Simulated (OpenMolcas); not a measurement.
## Cu²⁺ complex: multiconfigurational calculation

Cu²⁺ with 6 ligands (Cl; octahedron, 2.43 Å), neutralised by 6 outer point charges of +0.67 e, whose field is part of the energies. Computed at this level: state-averaged SS-CASPT2, IPEA shift 0.25, imaginary shift 0.2 hartree, closed shells 3s 3p of the metal and the valence shells of the ligands correlated, active space 9 electrons in the shell 3d, basis ANO-RCC-VTZP on the metal and ANO-RCC-VDZP on the ligands, DKH2 scalar Hamiltonian, spin-orbit coupling by RASSI with atomic mean-field integrals (OpenMolcas).

Input:
```
&GATEWAY
Coord
7

Cu 0.0 0.0 0.0
Cl 2.430000 0.000000 0.000000
Cl 0.000000 2.430000 0.000000
Cl -2.430000 0.000000 0.000000
Cl 0.000000 -2.430000 0.000000
Cl 0.000000 0.000000 2.430000
Cl 0.000000 0.000000 -2.430000
Basis=Cu.ANO-RCC-VTZP,Cl.ANO-RCC-VDZP
Group=XYZ
NoMove
AngMom=0.0 0.0 0.0
AMFI
RICD
XField
3 Angstrom 0
5.230000 0.000000 0.000000 0.666667
0.000000 5.230000 0.000000 0.666667
0.000000 0.000000 5.230000 0.666667
&SEWARD
&RASSCF
FileOrb=start.orb
Symmetry=1
Spin=2
nActEl=9 0 0
Inactive=30 33
Ras2=5 0
CIRoot=5 5 1
SDav=5
CIMx=300
Iter=150 100
PrWF=0.3
OrbListing=Nothing
MaxOrb=0
LevShft=1.0
>>> COPY $Project.JobIph JOB001
&RASSI
NrOfJobIphs=1 5
1 2 3 4 5
IphNames
JOB001
EJob
SpinOrbit
DIPRint=1.0
SOCoupling=1000.0
Subsets=2
Property=9
'ANGMOM' 1 'ANGMOM' 2 'ANGMOM' 3 'MLTPL  1' 1 'MLTPL  1' 2 'MLTPL  1' 3
'AMFI' 1 'AMFI' 2 'AMFI' 3
SOProperty=3
'ANGMOM' 1 'ANGMOM' 2 'ANGMOM' 3
>>> COPY JOB001 $Project.JobIph
&CASPT2
Multistate=5 1 2 3 4 5
NoMult
Frozen=17 18
IPEA=0.25
Imaginary=0.2
MaxIter=60
WThr=0.0 0.3 0.05
PrWF=0.5
NoMix
```

The file start.orb holds starting orbitals from an earlier step. A driver script formed the levels outside the program, from RASSI's spin-orbit matrix and the CASPT2 energies (for multi-state variants, the effective Hamiltonian), averaged over the components of each term or state. The log and the time are those of the CASPT2 step.

Launched with:
```bash
OMP_NUM_THREADS=1 MOLCAS_MEM=2457 MOLCAS_PROJECT=a pymolcas a.inp > a.log  # once for each step of the input, in one work folder
```

Log (extracts):
```
--- CASPT2 ---
Orbital specifications:
      -----------------------

      Symmetry species                           1   2
                                                ag  au
      Frozen orbitals                           17  18
      Inactive orbitals                         13  15
      Active orbitals                            5   0
      Secondary orbitals                        49  50
      Deleted orbitals                           0   0
      Number of basis functions                 84  83
Type of calculation                        SS-CASPT2
      Fock operator                              state-specific
      IPEA shift                                 0.25
      Real shift                                 0.00
      Imaginary shift                            0.20
      The input orbitals will be transformed to quasi-canonical
Reference energy:       -4420.1364535354
      E2 (Non-variational):      -1.7283785359
      Shift correction:          -0.0080437263
      E2 (Variational):          -1.7364222621
      Total energy:           -4421.8728757976
      Residual norm:              0.0000003544
      Reference weight:           0.66861
      Contributions to the CASPT2 correlation energy
      Active & Virtual Only:         -0.3539111671
      One Inactive Excited:          -0.3459254445
      Two Inactive Excited:          -1.0285419243
Reference energy:       -4420.1364535353
      E2 (Non-variational):      -1.7283803534
      Shift correction:          -0.0080437198
      E2 (Variational):          -1.7364240732
      Total energy:           -4421.8728776085
      Residual norm:              0.0000003496
      Reference weight:           0.66861
      Contributions to the CASPT2 correlation energy
      Active & Virtual Only:         -0.3539133729
      One Inactive Excited:          -0.3459249098
      Two Inactive Excited:          -1.0285420706
::    CASPT2 Root  1     Total energy:  -4421.87287580
::    CASPT2 Root  2     Total energy:  -4421.87287761
::    CASPT2 Root  3     Total energy:  -4421.84802393
::    CASPT2 Root  4     Total energy:  -4421.84802365
::    CASPT2 Root  5     Total energy:  -4421.84802312
```

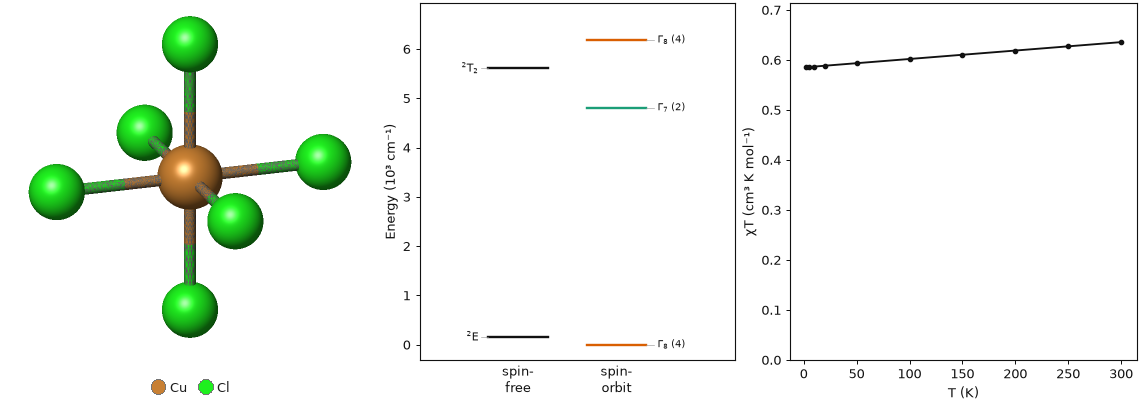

Figure 1. Cu²⁺ (3d⁹) with 6 ligands, Cl⁻, at 2.43 Å (arrangement: octahedron, Oh), neutralised by outer point charges of +0.67 e, and its levels and susceptibility. Labels give the representation in O, Td, D4 or D3 as the site allows (double group for half-integer spin) where it could be assigned and, in brackets, the degeneracy; spin-free states, where drawn, share the zero of the spin-orbit levels. Powder susceptibility by Van Vleck's formula. The ground level is Γ₈, 4-fold degenerate, 100 % from states of spin multiplicity 2. The next level lies at 4,810 cm⁻¹ (Γ₇). The lowest spin-free state is ²E, from the free-ion D term; of the same spin there follows at 5,450 cm⁻¹ (²T₂) above it. A ligand-field fit to the spin-free states gives |10Dq| = 5,450 cm⁻¹. χT is 0.586 cm³ K mol⁻¹ at 2 K and 0.636 at 300 K, an effective moment of 2.26 μB.

Summary:

- outcome: converged
- energy of the lowest spin-free term: −4421.87288 hartree
- energy of the lowest spin-orbit level: −4421.87361 hartree
- CASPT2 correlation energy: −1.7364 hartree
- largest spread among components of a term: 0.4 cm⁻¹
- lowest reference weight: 0.669
- hardware: 1 thread of Intel Xeon (Sapphire Rapids), 16 GiB of memory available, shared host
- wall time: 19 s
- peak memory: 0.2 GiB

Notes:

To bear in mind: orbital doublet at a regular site, Jahn-Teller distortion not allowed for; with a single d shell and no ligand orbitals active, the ligand field and the g values of a late 3d ion can be well off; distances are set from ionic radii, not optimised.
